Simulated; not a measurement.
# Layer-resolved density of states of three layers of honeycomb BAs

The density of states of three layers of honeycomb BAs, projected onto the atoms of each layer (PBE-D3(BJ), 18 × 18 k-points in the plane). Symbols along the top name the layers, the dashed line is the valence edge. The brightest or darkest 1 % of values share one colour.

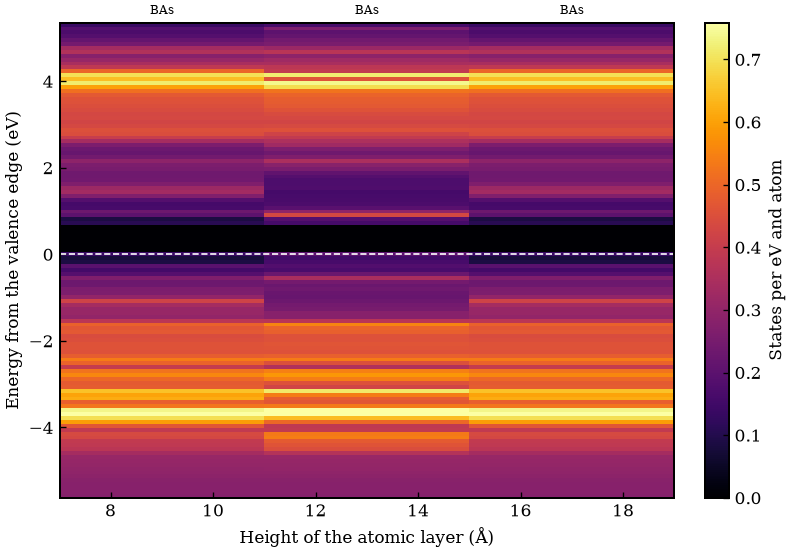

On this mesh of k-points the gap is 0.69 eV, and no layer has states in it. Whether such a sheet can be made isn't tested here.

Values given without a source come from calculations.

Measured cost: 17 s on 2 threads of AMD EPYC 9R14 (Zen 4), shared host (SCF, bands and DOS, PBE-D3(BJ), BAs, 6 atoms, k-mesh 18×18×1, cutoff 420 eV).
